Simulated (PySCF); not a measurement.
**MgSiH4SO (SMILES [SiH3][O][Mg][SH]) at 5 levels**

Aim: a comparison of 5 runs (CCSD(T)/STO-3G, CCSD(T)/3-21G, CCSD(T)/6-31G, CCSD(T)/6-31G*, CCSD(T)/6-31G**) of MgSiH4SO. Input form: a Python script.

The calculation is run with PySCF 2.14.0.

## 1. The system as given

MgSiH4SO has 8 atoms, charge 0, and is taken as a singlet. As SMILES, `[SiH3][O][Mg][SH]`. Geometry: relaxed at PBE0-D4/def2-TZVP.

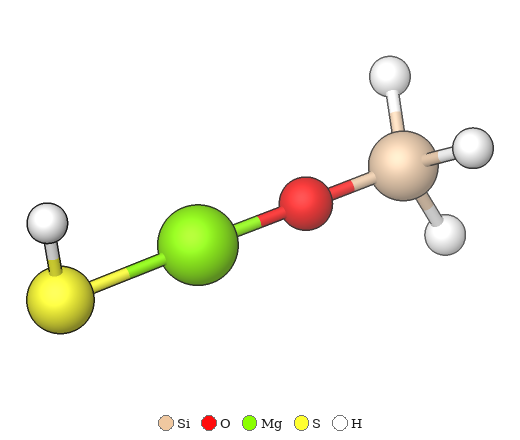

The structure, seen from a chosen angle (silicon light orange, oxygen red, magnesium green, sulfur yellow, hydrogen white).

## 2. The energy at CCSD(T)/STO-3G (run 1)

run.py reads:

```python
# [SiH3][O][Mg][SH]
from pyscf import gto, scf, cc

mol = gto.M(
    atom=[
    ('Si', (0.259100, 1.761000, -0.527300)),
    ('O', (0.177300, 0.230100, -0.026300)),
    ('Mg', (0.081500, -1.466100, 0.525900)),
    ('S', (-0.009100, -3.627500, 1.242200)),
    ('H', (0.050200, 1.860600, -2.001600)),
    ('H', (-0.780700, 2.603500, 0.133200)),
    ('H', (1.589800, 2.361500, -0.218400)),
    ('H', (-1.275900, -3.780300, 0.816500)),
],
    verbose=4,
    basis='sto-3g',
    max_memory=1860,
)

mf = scf.RHF(mol)
mf.conv_tol = 1e-10
mf.kernel()
if not mf.converged:
    mf = mf.newton().run(mf.mo_coeff, mf.mo_occ)

mycc = cc.CCSD(mf, frozen=12)
mycc.kernel()
e_t = mycc.ccsd_t()
energy = mycc.e_tot + e_t
print('E(%s) = %.9f' % ('CCSD(T)', energy))
```

Launch:

```console
OMP_NUM_THREADS=1 python run.py
```

The log of the run:

```text
PySCF version 2.14.0

[... 60 lines left out ...]
converged SCF energy = -952.135454424988
[... 12 lines left out ...]
Init t2, MP2 energy = -952.261722626633  E_corr(MP2) -0.12626820164562
[... 12 lines left out ...]
CCSD converged
[... 2 lines left out ...]
E(CCSD(T)) = -952.299141798
```

It took 1.1 s on 1 thread of Arm Neoverse V1, shared host; peak memory 0.11 GiB.

## 3. The energy at CCSD(T)/3-21G (run 2)

calc.py reads:

```python
from pyscf import gto, cc

system = gto.M(
    atom='''
Si   0.259100   1.761000  -0.527300
O    0.177300   0.230100  -0.026300
Mg   0.081500  -1.466100   0.525900
S   -0.009100  -3.627500   1.242200
H    0.050200   1.860600  -2.001600
H   -0.780700   2.603500   0.133200
H    1.589800   2.361500  -0.218400
H   -1.275900  -3.780300   0.816500
''',
    verbose=3,
    basis='3-21g',
    max_memory=1860,
)

mf = system.RHF()
mf.conv_tol = 1e-10
mf.kernel()
if not mf.converged:
    mf = mf.newton().run(mf.mo_coeff, mf.mo_occ)

mycc = cc.CCSD(mf, frozen=12)
mycc.kernel()
e_t = mycc.ccsd_t()
etot = mycc.e_tot + e_t
print('E(%s) = %.9f' % ('CCSD(T)', etot))
```

Launch:

```console
OMP_NUM_THREADS=1 python calc.py
```

The log of the run:

```text
converged SCF energy = -958.337089023746
E(CCSD) = -958.6106031326949  E_corr = -0.2735141089485821
CCSD(T) correction = -0.00608774575480117
E(CCSD(T)) = -958.616690878
```

Wall time 4.8 s (1 thread of Arm Neoverse V1, shared host); peak memory 0.17 GiB.

Run 3 isn't shown in full; the table further down has it.

## 4. The energy at CCSD(T)/6-31G(d) (spherical functions) (run 4)

calc.py reads:

```python
from pyscf import gto, cc

mol = gto.M(
    atom=[
    ('Si', (0.259100, 1.761000, -0.527300)),
    ('O', (0.177300, 0.230100, -0.026300)),
    ('Mg', (0.081500, -1.466100, 0.525900)),
    ('S', (-0.009100, -3.627500, 1.242200)),
    ('H', (0.050200, 1.860600, -2.001600)),
    ('H', (-0.780700, 2.603500, 0.133200)),
    ('H', (1.589800, 2.361500, -0.218400)),
    ('H', (-1.275900, -3.780300, 0.816500)),
],
    max_memory=1860,
    basis='6-31g*',
    verbose=4,
    charge=0,
)

hf = mol.RHF()
hf.conv_tol = 1e-10
hf.kernel()
if not hf.converged:
    hf = hf.newton().run(hf.mo_coeff, hf.mo_occ)

mycc = cc.CCSD(hf, frozen=12)
mycc.kernel()
e_t = mycc.ccsd_t()
energy = mycc.e_tot + e_t
print('E = %.10f Eh' % energy)
```

Launch:

```console
OMP_NUM_THREADS=1 python calc.py
```

The log of the run:

```text
PySCF version 2.14.0

[... 64 lines left out ...]
converged SCF energy = -963.345682160837
[... 12 lines left out ...]
Init t2, MP2 energy = -963.751538487515  E_corr(MP2) -0.405856326677226
[... 12 lines left out ...]
CCSD converged
[... 2 lines left out ...]
E = -963.7989836884 Eh
```

Wall time 20 s (1 thread of Arm Neoverse V1, shared host); peak memory 0.29 GiB.

## 5. The energy at CCSD(T)/6-31G(d,p) (spherical functions) (run 5)

input.py reads:

```python
from pyscf import gto, scf, cc

mol = gto.M(
    atom='''
Si     0.259100     1.761000    -0.527300
O      0.177300     0.230100    -0.026300
Mg     0.081500    -1.466100     0.525900
S     -0.009100    -3.627500     1.242200
H      0.050200     1.860600    -2.001600
H     -0.780700     2.603500     0.133200
H      1.589800     2.361500    -0.218400
H     -1.275900    -3.780300     0.816500
''',
    spin=0,
    basis='6-31g**',
    max_memory=1860,
    verbose=3,
)

mf = scf.RHF(mol)
mf.conv_tol = 1e-10
mf.kernel()
if not mf.converged:
    mf = mf.newton().run(mf.mo_coeff, mf.mo_occ)

mycc = cc.CCSD(mf, frozen=12)
mycc.kernel()
e_t = mycc.ccsd_t()
e_tot = mycc.e_tot + e_t
print(f'total energy: {e_tot:.8f} hartree')
```

Launch:

```console
OMP_NUM_THREADS=1 python input.py
```

The log of the run:

```text
converged SCF energy = -963.354594478948
E(CCSD) = -963.8262535478945  E_corr = -0.4716590689465027
CCSD(T) correction = -0.0107263996664149
total energy: -963.83697995 hartree
```

It took 39 s on 1 thread of Arm Neoverse V1, shared host; peak memory 0.44 GiB.

## 6. The series

| run | level | energy (Eh) | dipole moment (D) of the reference | HOMO energy (eV) | LUMO energy (eV) | wall time |
| --- | --- | --- | --- | --- | --- | --- |
| 1 | CCSD(T)/STO-3G | -952.299142 | 0.55 | -5.67 | 9.16 | 1.1 s |
| 2 | CCSD(T)/3-21G | -958.616691 | 1.58 | -10.04 | 0.93 | 4.8 s |
| 3 | CCSD(T)/6-31G | -963.512038 | 1.71 | -10.06 | 0.78 | 5.1 s |
| 4 | CCSD(T)/6-31G* (spherical functions) | -963.798984 | 0.87 | -9.98 | 0.91 | 20 s |
| 5 | CCSD(T)/6-31G** (spherical functions) | -963.836980 | 0.86 | -9.97 | 0.92 | 39 s |

## 7. Outcome

| quantity | value |
| --- | --- |
| run 5: total energy | -963.83698 Eh |
| run 5: dipole moment (Hartree–Fock density) | 0.86 D |
| run 5: HOMO energy (Hartree–Fock orbitals) | -9.97 eV |
| run 5: LUMO energy (Hartree–Fock orbitals) | 0.92 eV |
| run 5: HOMO–LUMO gap (Hartree–Fock orbitals) | 10.90 eV |
| run 5: correlation energy (12 core orbitals frozen) | -482.4 mEh |
| run 5: (T) correction | -10.73 mEh |
| run 5: T1 diagnostic | 0.012 |

**Reading.** In run 1 the basis is minimal, so the values are rough. All runs together took 71 s, the longest 39 s.
